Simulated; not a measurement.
# CH2GaNO: an energy map over bond length N3–Ga4 and bond length Ga4–H6

Aim: map the energy of CH₂GaNO, SMILES O=C=[N][GaH2] over two coordinates, and find its wells, ridges and stiffness.

Program: an electronic-structure code. Level of theory: RKS PBE0-D4/def2-SVP. These are calculated values, not measurements.

## (1) The starting structure

SMILES `O=C=[N][GaH2]`, 6 atoms, charge 0, spin multiplicity 1.

Atoms are counted from 1 here; the program's logs count them from 0.

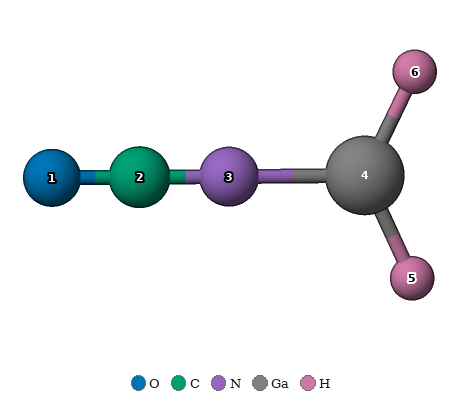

Start geometry, drawn with oxygen blue, carbon teal, nitrogen purple, gallium grey, hydrogen pink; atoms are numbered from 1 in the order of the file.

As a file:

```xyz
6

O     0.51604   -2.86839    0.34640
C     0.31195   -1.70946    0.20770
N     0.10473   -0.52415    0.06596
Ga   -0.23075    1.27124   -0.15407
H    -0.01778    1.80885   -1.60997
H    -0.68418    2.02190    1.14398
```

This geometry comes from a loose relaxation at PBE in a small basis, which is not shown.

## (2) The minimum at this level

The input, input.yaml:

```yaml
crystal:
  periodic: [false, false, false]
  atoms:
    - { symbol: O, position_ang: [0.516037, -2.868386, 0.346398] }
    - { symbol: C, position_ang: [0.311948, -1.709456, 0.207697] }
    - { symbol: "N", position_ang: [0.104731, -0.524153, 0.065957] }
    - { symbol: Ga, position_ang: [-0.230748, 1.271242, -0.154067] }
    - { symbol: H, position_ang: [-0.017777, 1.808854, -1.609966] }
    - { symbol: H, position_ang: [-0.684182, 2.021898, 1.143981] }
basis:
  gaussian: { orbitals: def2-SVP }
hamiltonian:
  xc: pbe0
  dispersion: d4
output:
  forces: true
relax:
  f_tol: 0.003
  max_steps: 120
```

Started as:

```sh
$ dft run input.yaml --threads 1 --pin off --max-ram 2560MiB --backend cpu --events-out ev --progress --plain --runs-dir out
```

The log of the run, shortened:

```text
Warning: RAYON_NUM_THREADS=1 ignored (pool sized by the plan → 1); use --threads N
[...]
Functional definition: PBE0
[...]
915 factors; integrals over basis functions are off by at most 2.4e-4 eV
[...]
mean field -56962.81608784 eV, -2093.3448804448 hartree, gradient 1.8e-5 eV, S^2 0.000000; 0 other end points of the search recorded, 0 dependent functions left out
[...]
reference -56962.81611405 eV, -2093.3448814079 hartree; 27, 27 occupied and 57, 57 virtual orbitals, 915 factors
relax step   1: F+E_penalty+E_count = -56962.90721772 eV  Δ(F+E_penalty+E_count) = +0.000e0 eV  max|allowed force component| = 1.424e0 eV/Å  Δτ_max = 0.0000 Å  (26 SCF iters, accepted)
[...]
relax step   5: F+E_penalty+E_count = -56962.92952661 eV  Δ(F+E_penalty+E_count) = -1.856e-6 eV  max|allowed force component| = 4.830e-3 eV/Å  Δτ_max = 0.0006 Å  (20 SCF iters, accepted)
[...]
relax step   6: F+E_penalty+E_count = -56962.92954508 eV  Δ(F+E_penalty+E_count) = -1.847e-5 eV  max|allowed force component| = 5.261e-4 eV/Å  Δτ_max = 0.0063 Å  (24 SCF iters, accepted)
915 factors; integrals over basis functions are off by at most 2.3e-4 eV
mean field -56962.83786948 eV, -2093.3456809052 hartree, gradient 2.1e-5 eV, S^2 0.000000; 1 other end points of the search recorded, 0 dependent functions left out
[...]
reference -56962.83789558 eV, -2093.3456818642 hartree; 27, 27 occupied and 57, 57 virtual orbitals, 915 factors
Total energy: -56962.92957117 eV, -2093.3490508801 hartree
Atom 0 at     0.516236    -2.844103     0.344731 Å, force     0.000469     0.000023     0.000096 eV/Å
Atom 1 at     0.309489    -1.700144     0.206297 Å, force    -0.000209    -0.000201    -0.000003 eV/Å
Atom 2 at     0.097802    -0.528604     0.064546 Å, force    -0.000526    -0.000028    -0.000169 eV/Å
Atom 3 at    -0.228527     1.257052    -0.152461 Å, force    -0.000073    -0.000050     0.000015 eV/Å
Atom 4 at    -0.017530     1.802492    -1.595225 Å, force     0.000194     0.000105    -0.000054 eV/Å
Atom 5 at    -0.677461     2.013306     1.132112 Å, force     0.000146     0.000151     0.000115 eV/Å
Dipole moment:    -0.103674     0.569485    -0.069113 e Å
```

It took 20 s on 1 thread of Arm Neoverse V2, shared host; peak memory 0.17 GiB.

Relaxation path:

| step | energy from step 1 (eV) | largest force component (eV/Å) |
| --- | --- | --- |
| 1 | 0.0000 | 1.4237 |
| 2 | -0.0219 | 0.1451 |
| 3 | -0.0223 | 0.0519 |
| 4 | -0.0223 | 0.0061 |
| 5 | -0.0223 | 0.0048 |
| 6 | -0.0223 | 0.0005 |

Close pairs (by a distance rule), those that changed most:

| bond | before (Å) | after (Å) | change (Å) |
| --- | --- | --- | --- |
| O1–C2 | 1.185 | 1.171 | -0.014 |
| C2–N3 | 1.212 | 1.199 | -0.013 |
| N3–Ga4 | 1.840 | 1.828 | -0.012 |
| Ga4–H5 | 1.567 | 1.557 | -0.010 |
| Ga4–H6 | 1.567 | 1.557 | -0.010 |

## (3) The grid

- bond length N3–Ga4: 13 values from 1.572 to 2.559 Å
- bond length Ga4–H6: 13 values from 1.339 to 2.180 Å

Nothing else is relaxed (all other coordinates rigid). Energies count from the relaxed molecule at the same level.

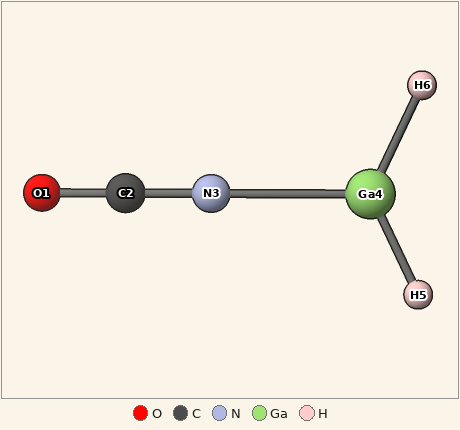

The geometry at bond length N3–Ga4 = 2.230 Å, bond length Ga4–H6 = 1.689 Å.

Of the runs on the grid, 3 are shown in the steps below; the others differ only in the two coordinates.

## (4) The run at bond length N3–Ga4 = 1.819 Å, bond length Ga4–H6 = 1.549 Å

The input, input.yaml:

```yaml
crystal:
  periodic: [false, false, false]
  atoms:
    - { symbol: O, position_ang: [0.516236, -2.844103, 0.344731] }
    - { symbol: C, position_ang: [0.309489, -1.700144, 0.206297] }
    - { symbol: "N", position_ang: [0.097802, -0.528604, 0.064546] }
    - { symbol: Ga, position_ang: [-0.226893, 1.24811, -0.151375] }
    - { symbol: H, position_ang: [-0.015896, 1.79355, -1.594138] }
    - { symbol: H, position_ang: [-0.673581, 2.000581, 1.126772] }
basis:
  gaussian: { orbitals: def2-SVP }
hamiltonian:
  xc: pbe0
  dispersion: d4
output:
  forces: true
```

Started as:

```sh
$ dft run input.yaml --threads 1 --pin off --max-ram 2560MiB --backend cpu --events-out ev --progress --plain --runs-dir out
```

The log of the run, shortened:

```text
Warning: RAYON_NUM_THREADS=1 ignored (pool sized by the plan → 1); use --threads N
[...]
Functional definition: PBE0
[...]
843 factors; integrals over basis functions are off by at most 1.1e-3 eV
[...]
mean field -56962.83620802 eV, -2093.3456198475 hartree, gradient 6.9e-5 eV, S^2 0.000000; 0 other end points of the search recorded, 0 dependent functions left out
[...]
reference -56962.83623409 eV, -2093.3456208055 hartree; 27, 27 occupied and 57, 57 virtual orbitals, 843 factors
Total energy: -56962.92810675 eV, -2093.3489970635 hartree
Atom 0 at     0.516236    -2.844103     0.344731 Å, force    -0.002648     0.016843    -0.001643 eV/Å
Atom 1 at     0.309489    -1.700144     0.206297 Å, force     0.004696    -0.025665     0.001984 eV/Å
Atom 2 at     0.097802    -0.528604     0.064546 Å, force     0.036112    -0.199544     0.023055 eV/Å
Atom 3 at    -0.226893     1.248110    -0.151375 Å, force    -0.001819     0.135828    -0.118642 eV/Å
Atom 4 at    -0.015896     1.793550    -1.594138 Å, force    -0.000450     0.006115    -0.002806 eV/Å
Atom 5 at    -0.673581     2.000581     1.126772 Å, force    -0.035891     0.066422     0.098052 eV/Å
Dipole moment:    -0.102188     0.558363    -0.065358 e Å
```

Wall time 2.5 s (1 thread of Arm Neoverse V2, shared host); peak memory 0.15 GiB.

That is 0.14 kJ/mol from the zero.

## (5) The run at bond length N3–Ga4 = 2.230 Å, bond length Ga4–H6 = 1.689 Å

The input, input.yaml:

```yaml
crystal:
  periodic: [false, false, false]
  atoms:
    - { symbol: O, position_ang: [0.516236, -2.844103, 0.344731] }
    - { symbol: C, position_ang: [0.309489, -1.700144, 0.206297] }
    - { symbol: "N", position_ang: [0.097802, -0.528604, 0.064546] }
    - { symbol: Ga, position_ang: [-0.300257, 1.649556, -0.200162] }
    - { symbol: H, position_ang: [-0.08926, 2.194996, -1.642925] }
    - { symbol: H, position_ang: [-0.787317, 2.470035, 1.193505] }
basis:
  gaussian: { orbitals: def2-SVP }
hamiltonian:
  xc: pbe0
  dispersion: d4
output:
  forces: true
```

Started as:

```sh
$ dft run input.yaml --threads 1 --pin off --max-ram 2560MiB --backend cpu --events-out ev --progress --plain --runs-dir out
```

The log of the run, shortened:

```text
Warning: RAYON_NUM_THREADS=1 ignored (pool sized by the plan → 1); use --threads N
[...]
Functional definition: PBE0
[...]
841 factors; integrals over basis functions are off by at most 1.3e-3 eV
[...]
mean field -56961.71446830 eV, -2093.3043966733 hartree, gradient 1.5e-5 eV, S^2 0.000000; 0 other end points of the search recorded, 0 dependent functions left out
[...]
reference -56961.71449517 eV, -2093.3043976608 hartree; 27, 27 occupied and 57, 57 virtual orbitals, 841 factors
Total energy: -56961.79836894 eV, -2093.3074799648 hartree
Atom 0 at     0.516236    -2.844103     0.344731 Å, force     0.136845    -0.748751     0.087422 eV/Å
Atom 1 at     0.309489    -1.700144     0.206297 Å, force    -0.188545     1.014164    -0.108803 eV/Å
Atom 2 at     0.097802    -0.528604     0.064546 Å, force    -0.611124     3.362713    -0.418502 eV/Å
Atom 3 at    -0.300257     1.649556    -0.200162 Å, force     0.130289    -2.399445     1.652518 eV/Å
Atom 4 at    -0.089260     2.194996    -1.642925 Å, force     0.050535    -0.248167     0.008488 eV/Å
Atom 5 at    -0.787317     2.470035     1.193505 Å, force     0.482001    -0.980514    -1.221122 eV/Å
Dipole moment:    -0.196190     1.119854    -0.170650 e Å
```

Run time: 2.3 s. Hardware: 1 thread of Arm Neoverse V2, shared host; peak memory 0.15 GiB.

On the map this point reads 109 kJ/mol.

## (6) Grid point bond length N3–Ga4 = 2.477 Å, bond length Ga4–H6 = 1.899 Å

The input, input.yaml:

```yaml
crystal:
  periodic: [false, false, false]
  atoms:
    - { symbol: O, position_ang: [0.516236, -2.844103, 0.344731] }
    - { symbol: C, position_ang: [0.309489, -1.700144, 0.206297] }
    - { symbol: "N", position_ang: [0.097802, -0.528604, 0.064546] }
    - { symbol: Ga, position_ang: [-0.344347, 1.890814, -0.229481] }
    - { symbol: H, position_ang: [-0.13335, 2.436254, -1.672245] }
    - { symbol: H, position_ang: [-0.891965, 2.813307, 1.337466] }
basis:
  gaussian: { orbitals: def2-SVP }
hamiltonian:
  xc: pbe0
  dispersion: d4
output:
  forces: true
```

Started as:

```sh
$ dft run input.yaml --threads 1 --pin off --max-ram 2560MiB --backend cpu --events-out ev --progress --plain --runs-dir out
```

The log of the run, shortened:

```text
Warning: RAYON_NUM_THREADS=1 ignored (pool sized by the plan → 1); use --threads N
[...]
Functional definition: PBE0
[...]
841 factors; integrals over basis functions are off by at most 1.1e-3 eV
[...]
mean field -56960.30525031 eV, -2093.2526088672 hartree, gradient 2.0e-5 eV, S^2 0.000000; 0 other end points of the search recorded, 0 dependent functions left out
[...]
reference -56960.30527723 eV, -2093.2526098564 hartree; 27, 27 occupied and 57, 57 virtual orbitals, 841 factors
Total energy: -56960.38564750 eV, -2093.2555634096 hartree
Atom 0 at     0.516236    -2.844103     0.344731 Å, force     0.208728    -1.138638     0.129145 eV/Å
Atom 1 at     0.309489    -1.700144     0.206297 Å, force    -0.279377     1.479853    -0.140422 eV/Å
Atom 2 at     0.097802    -0.528604     0.064546 Å, force    -0.587063     3.281093    -0.444269 eV/Å
Atom 3 at    -0.344347     1.890814    -0.229481 Å, force    -0.216125    -1.790471     2.617833 eV/Å
Atom 4 at    -0.133350     2.436254    -1.672245 Å, force     0.071021    -0.299183    -0.034275 eV/Å
Atom 5 at    -0.891965     2.813307     1.337466 Å, force     0.802816    -1.532654    -2.128011 eV/Å
Dipole moment:    -0.245035     1.442489    -0.254093 e Å
```

Run time: 2.3 s. Hardware: 1 thread of Arm Neoverse V2, shared host; peak memory 0.15 GiB.

That is 245 kJ/mol from the zero.

## (7) Energy over the grid

169 points were computed. Energies in kJ/mol, from the relaxed molecule at the same level:

| bond length Ga4–H6 (Å) ↓, bond length N3–Ga4 (Å) → | 1.572 | 1.654 | 1.737 | 1.819 | 1.901 | 1.984 | 2.066 | 2.148 | 2.230 | 2.313 | 2.395 | 2.477 | 2.559 |
| --- | --- | --- | --- | --- | --- | --- | --- | --- | --- | --- | --- | --- | --- |
| 2.180 | 236 | 172 | 141 | 133 | 140 | 156 | 179 | 206 | 235 | 266 | 296 | 325 | 354 |
| 2.109 | 216 | 153 | 121 | 113 | 119 | 136 | 159 | 186 | 215 | 245 | 275 | 305 | 333 |
| 2.039 | 197 | 133 | 101 | 93 | 99 | 116 | 138 | 165 | 194 | 225 | 255 | 284 | 313 |
| 1.969 | 179 | 114 | 82 | 73 | 79 | 96 | 119 | 145 | 174 | 205 | 235 | 264 | 293 |
| 1.899 | 161 | 96 | 64 | 55 | 61 | 77 | 100 | 126 | 155 | 186 | 216 | 245 | 274 |
| 1.829 | 145 | 80 | 47 | 38 | 44 | 60 | 82 | 109 | 138 | 168 | 198 | 228 | 257 |
| 1.759 | 131 | 65 | 33 | 23 | 28 | 44 | 67 | 93 | 122 | 152 | 182 | 212 | 241 |
| 1.689 | 120 | 54 | 21 | 11 | 16 | 32 | 54 | 80 | 109 | 139 | 169 | 199 | 228 |
| 1.619 | 112 | 46 | 13 | 3 | 8 | 24 | 46 | 72 | 100 | 131 | 161 | 190 | 219 |
| 1.549 | 111 | 44 | 11 | 0 | 5 | 21 | 43 | 69 | 97 | 127 | 157 | 187 | 216 |
| 1.479 | 117 | 50 | 16 | 5 | 10 | 25 | 47 | 73 | 102 | 132 | 162 | 191 | 220 |
| 1.409 | 132 | 65 | 31 | 20 | 24 | 40 | 61 | 87 | 116 | 146 | 176 | 205 | 234 |
| 1.339 | 161 | 93 | 59 | 48 | 52 | 67 | 89 | 115 | 143 | 173 | 203 | 232 | 261 |

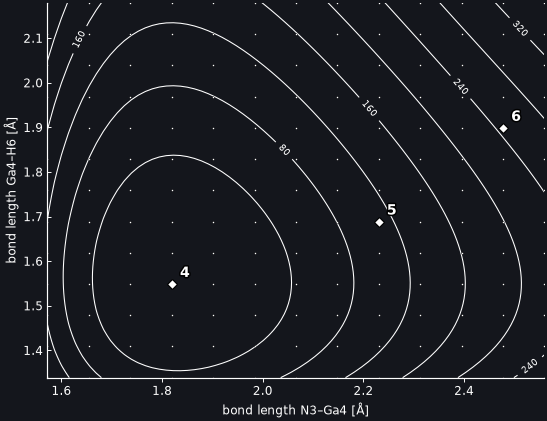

The map; numbers mark the steps of this session that print a point's run. Drawn: contour lines labelled in kJ/mol, dots at the grid points.

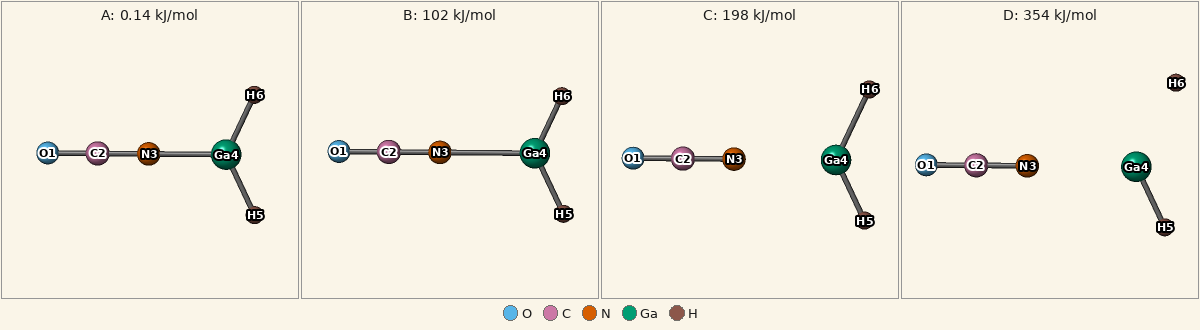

Structures on the grid, at one scale: A at bond length N3–Ga4 = 1.819 Å, bond length Ga4–H6 = 1.549 Å; B at bond length N3–Ga4 = 2.230 Å, bond length Ga4–H6 = 1.479 Å; C at bond length N3–Ga4 = 2.395 Å, bond length Ga4–H6 = 1.829 Å; D at bond length N3–Ga4 = 2.559 Å, bond length Ga4–H6 = 2.180 Å.

On the same grid, largest force on an atom (eV/Å):

| bond length Ga4–H6 (Å) ↓, bond length N3–Ga4 (Å) → | 1.572 | 1.654 | 1.737 | 1.819 | 1.901 | 1.984 | 2.066 | 2.148 | 2.230 | 2.313 | 2.395 | 2.477 | 2.559 |
| --- | --- | --- | --- | --- | --- | --- | --- | --- | --- | --- | --- | --- | --- |
| 2.180 | 11.6 | 7.0 | 4.1 | 3.0 | 3.0 | 3.0 | 3.2 | 3.5 | 3.6 | 3.6 | 3.5 | 3.5 | 3.4 |
| 2.109 | 11.6 | 7.0 | 4.1 | 3.0 | 3.0 | 3.0 | 3.2 | 3.4 | 3.5 | 3.5 | 3.5 | 3.4 | 3.3 |
| 2.039 | 11.7 | 7.0 | 4.1 | 2.9 | 2.9 | 3.0 | 3.2 | 3.4 | 3.5 | 3.5 | 3.5 | 3.4 | 3.3 |
| 1.969 | 11.6 | 7.0 | 4.1 | 2.8 | 2.8 | 2.9 | 3.1 | 3.3 | 3.5 | 3.5 | 3.5 | 3.4 | 3.2 |
| 1.899 | 11.6 | 6.9 | 3.9 | 2.6 | 2.7 | 2.7 | 3.0 | 3.3 | 3.5 | 3.5 | 3.5 | 3.4 | 3.2 |
| 1.829 | 11.5 | 6.8 | 3.8 | 2.4 | 2.4 | 2.5 | 3.0 | 3.3 | 3.5 | 3.5 | 3.5 | 3.4 | 3.2 |
| 1.759 | 11.4 | 6.6 | 3.6 | 2.0 | 2.1 | 2.4 | 3.0 | 3.3 | 3.5 | 3.5 | 3.5 | 3.4 | 3.2 |
| 1.689 | 11.1 | 6.4 | 3.2 | 1.5 | 1.6 | 2.3 | 2.9 | 3.3 | 3.4 | 3.5 | 3.5 | 3.3 | 3.2 |
| 1.619 | 10.8 | 6.0 | 2.8 | 0.9 | 1.3 | 2.3 | 2.9 | 3.3 | 3.4 | 3.5 | 3.4 | 3.3 | 3.2 |
| 1.549 | 10.7 | 5.8 | 2.5 | 0.2 | 1.3 | 2.3 | 2.9 | 3.2 | 3.4 | 3.5 | 3.4 | 3.3 | 3.2 |
| 1.479 | 10.7 | 5.9 | 2.5 | 1.4 | 2.2 | 3.0 | 3.5 | 3.7 | 3.9 | 3.8 | 3.8 | 3.6 | 3.4 |
| 1.409 | 10.8 | 5.9 | 3.1 | 3.1 | 3.6 | 4.3 | 4.8 | 5.0 | 5.1 | 5.1 | 5.0 | 4.9 | 4.8 |
| 1.339 | 10.9 | 6.0 | 5.3 | 5.3 | 5.7 | 6.3 | 6.7 | 6.9 | 7.0 | 7.0 | 7.0 | 6.8 | 6.7 |

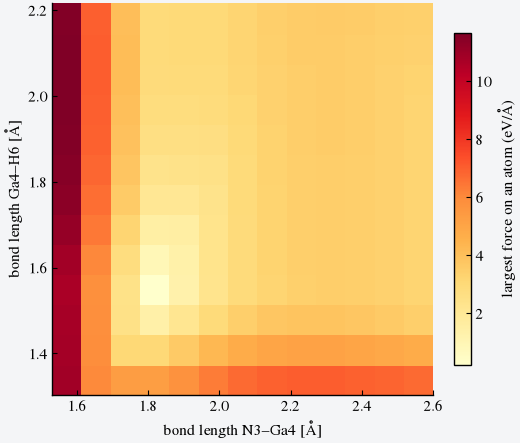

The largest force on an atom over the grid. Drawn: one coloured cell a grid point.

## (8) Outcome

| quantity | value |
| --- | --- |
| lowest point | bond length N3–Ga4 = 1.819 Å, bond length Ga4–H6 = 1.549 Å, 0.14 kJ/mol |
| highest computed point | bond length N3–Ga4 = 2.559 Å, bond length Ga4–H6 = 2.180 Å, 354 kJ/mol above the lowest |
| largest force on an atom (eV/Å) | 0.2 at bond length N3–Ga4 = 1.819 Å, bond length Ga4–H6 = 1.549 Å to 11.7 at bond length N3–Ga4 = 1.572 Å, bond length Ga4–H6 = 2.039 Å; 0.2 at the lowest point |
| time for the whole task | 8.4 min on 1 thread, shared host |

The lowest computed point is at bond length N3–Ga4 = 1.819 Å, bond length Ga4–H6 = 1.549 Å, 0.14 kJ/mol from the relaxed molecule at the same level. No other kind of well shows on this grid. The highest computed point, bond length N3–Ga4 = 2.559 Å, bond length Ga4–H6 = 2.180 Å, lies 354 kJ/mol above the lowest. Round the minimum the two coordinates are nearly uncoupled.
